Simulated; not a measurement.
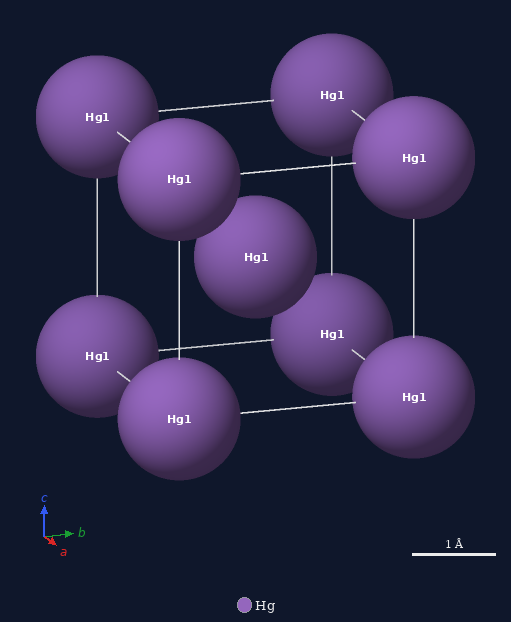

**Figure 1.** The input geometry (spheres-only view of the cell 2 times as large as that of the calculation, set on its symmetry axes, seen slightly off an axis; atoms are numbered from 1 in the order of the input). An atom can appear more than once, as a periodic image.

# Run report: Hg, single-point calculation

- system: Hg (Im-3m, 1 atom in the cell)
- method: DFT, LDA, PAW with the program's default frozen-core files, scalar-relativistic, no spin polarisation

Its volume is 0.61 times that of the source entry. It belongs to a series of runs on one base structure; here: volume scaled by 0.606, to set the pressure. Figures and captions count atoms from 1; the log counts them from 0 in places.

## Input file
```yaml
crystal:
  lattice:
    - [-1.5059951586, 1.5059951586, 1.5059951586]
    - [1.5059951586, -1.5059951586, 1.5059951586]
    - [1.5059951586, 1.5059951586, -1.5059951586]
  atoms:
    - { symbol: Hg, position: [0.0, 0.0, 0.0] }
kpoints:
  mp_grid: { grid: [18, 18, 18] }
scf:
  occupations: { method: fermi_dirac, width: 0.08 }
hamiltonian:
  xc: lda
  pseudopotentials: { kind: paw }
output:
  forces: true
  stress: true
  eigenvalues: true
```

Run on 1 thread of Arm Neoverse V2, 112 GiB of memory available, shared host.

Command:
```bash
dft run input.yaml --threads 1 --pin off --max-ram 3584MiB --backend cpu --events-out ev --progress --plain --runs-dir out
```

## What the program printed
```
Engine: dft, aarch64-unknown-linux-gnu
Pseudopotentials: kind: paw
Pseudopotential: Hg, paw, valence charge 20, recommended cutoff 420 eV (normal), Hg.paw
Functional definition: SPW92
  exchange = slater_x
  correlation = pw_c
Crystal: 1 atoms, lattice volume = 13.663 Å³
Basis set: ecut = 420 eV, 249 PW (Γ)
Bands: 14, of which v1, the nominal top of the filled ones, is band 10 counted from 1 (9 counted from 0)
Symmetry: 48 space group operations
Space group: Im-3m (ITA 229), of the structure as read, at distance tolerance 2.4e-5 Å
k-points: 195 of 5832
Non-local potential: Hg, projectors of the file, l = 0: 3, l = 1: 2, l = 2: 2, l = 3: 1
PAW form: soft (Blöchl's): semilocal exchange-correlation on the pseudo side does not see the compensation charge
PAW frozen core: Hg, regenerated for the run's functional, and the local potential with it (the file was generated under x = pbe(κ = 0.804, μ = 0.2195149727645171), c = pbe(β = 0.06672455060314922))
PAW one-centre angular grid: Hg, 590 points (default); XC on 64 Gauss nodes
Initial density: superposition of atomic densities (neutral atoms: chi_scale 0, normalization atom), corrected by the library's trained network
Initial wavefunctions: pseudopotential atomic-orbital guess
Functional: x = slater, c = lda
SCF iter   1: F=—  HF=-13520.473427 eV  |F-HF|=—  |Δ(HF+E_count)|=         —  Δρ=8.53e-3  dr2=3.85e-3  ethr=1.77e-3  ⟨swp⟩=4.9  Hψ=13710  notcnv=0
preconditioner: auto → none  [metal: Δε(μ)=0.026 eV  Ē_g=20.147 eV  σ=0.080 eV  W_gap=0.08  n_scr=0 (ndim 8)  ℏωp=34.8 eV  f_vac=0.000  D(μ)=0.32/eV (n_scr^D=0)]
SCF iter   2: F=—  HF=-13520.471815 eV  |F-HF|=—  |Δ(HF+E_count)|=   1.61e-3  Δρ=3.59e-3  dr2=3.48e-4  ethr=1.93e-5  ⟨swp⟩=2.3  Hψ=5345  notcnv=0
SCF iter   3: F=—  HF=-13520.471848 eV  |F-HF|=—  |Δ(HF+E_count)|=   3.29e-5  Δρ=1.61e-3  dr2=6.26e-5  ethr=1.74e-6  ⟨swp⟩=1.0  Hψ=2729  notcnv=0
SCF iter   4: F=—  HF=-13520.471858 eV  |F-HF|=—  |Δ(HF+E_count)|=   1.04e-5  Δρ=3.33e-5  dr2=1.18e-7  ethr=3.13e-7  ⟨swp⟩=1.0  Hψ=2729  notcnv=0
iter 5 did not close the SCF: its close was put off for the readings that it lacked (scf_convergence_deferred on its scf_iter line)
SCF iter   5: F=-13520.471858 eV  HF=-13520.471858 eV  |F-HF|=2.80e-9  |Δ(HF+E_count)|=   9.66e-9  Δρ=5.95e-6  dr2=3.87e-9  ethr=5.90e-10  ⟨swp⟩=2.0  Hψ=3896  notcnv=0
SCF iter   6: F=-13520.471858 eV  HF=-13520.471858 eV  |F-HF|=3.64e-12  |Δ(HF+E_count)|=   1.25e-9  Δρ=5.16e-7  dr2=1.06e-11  ethr=1.94e-11  ⟨swp⟩=1.9  Hψ=7773  notcnv=0
SCF 1 converged in 6 iterations: F = -13520.471858 eV  dr2 = 1.06e-11
  greatest PAW one-centre occupation: 1.000 electrons in one spin orbital (limit 2), on the Hg atom at site 0 (counted from 0), in its partial waves of l = 0
SCF converged after 6 iterations
Free energy (F): -13520.471858 eV
Harris-Foulkes:  -13520.471858 eV  (|F-HF|=3.64e-12)
Internal energy: -13520.465091 eV  (E = F + TS)
E sigma→0 (E₀):  -13520.468475 eV
Entropy (-TS):   -0.006767 eV (-6.767 meV/atom)
Fermi energy:    30.503781 eV
--- Per-component energies (eV) ---
  E_band       = -139.298030
  E_kinetic    = 618.874010
  E_local      = -1597.884693  (includes V_loc(G=0)·N_el)
  E_nonlocal   = 79.182095
  E_hartree    = 739.288694
  E_xc         = -225.386170
  E_vxc        = -270.401936  (∫ρ·V_xc dr)
  E_paw        = -9655.445340  (= ΣΔE_a)
  E_vpaw       = -447.645837  (= ΣTr[D̂ρ^β])
  E_aug_tail   = 0.000867  (compensation charges beyond the density's cutoff)
  E_ewald      = -3479.670647
  E_core_change = 0.576093  (= ΣΔE_core)
  E_smearing   = -0.006767  (= −TS)
  E_closure    = 0.000000  (closes the sum)
  Σ components = -13520.471858   (vs F -13520.471858, Δ=0.00e0)
--- Forces (eV/Å), atoms counted from 1 ---
  atom   1  Hg     0.00000000    -0.00000000    -0.00000000
  max |Σ_I F_I| component: 5.92e-31 eV/Å
--- Stress (GPa, compression-positive) ---
      125.489704       0.000000      -0.000000
        0.000000     125.489704       0.000000
       -0.000000      -0.000000     125.489704
  P = ⅓ Tr σ = 125.4897 GPa (1254.897 kbar)
--- Band table (eV; the first three rows and the last of 195) ---
  k-point 0: bands = ["-87.4371", "-35.6212", "-35.6212", "-35.6212", "14.3051", "19.2799", "19.2799", "19.2799", "21.7036", "21.7036", "43.7136", "43.7136", "43.7136", "54.2953"]
  k-point 1: bands = ["-87.4363", "-35.6331", "-35.6254", "-35.6211", "14.4425", "19.2344", "19.2857", "19.3815", "21.6466", "21.7067", "43.7661", "43.7708", "43.8981", "52.2439"]
  k-point 2: bands = ["-87.4339", "-35.6673", "-35.6376", "-35.6208", "14.8403", "19.1057", "19.3015", "19.6812", "21.5075", "21.7173", "43.7653", "43.8276", "44.4382", "50.5361"]
  k-point 194: bands = ["-87.3874", "-35.9136", "-35.9136", "-35.9136", "16.9130", "16.9130", "23.1821", "23.1821", "23.1821", "33.1480", "33.1480", "33.1480", "38.3035", "44.4393"]
```

## Summary

| quantity | value |
| --- | --- |
| outcome | converged |
| space group (tolerance 0.01 Å) | Im-3m (229) |
| electrons treated | 20 |
| free energy | −13520.4719 eV |
| Fermi energy | 30.504 eV |
| pressure | 125.49 GPa |
| largest force (length of the vector) | under 0.001 eV/Å |
| wall time | 1.6 s |
| peak memory | 0.28 GiB |

## Remarks

Spin–orbit coupling is left out, which matters for Hg. The cell is under a pressure of 125 GPa at this level, so it is not at its equilibrium volume.
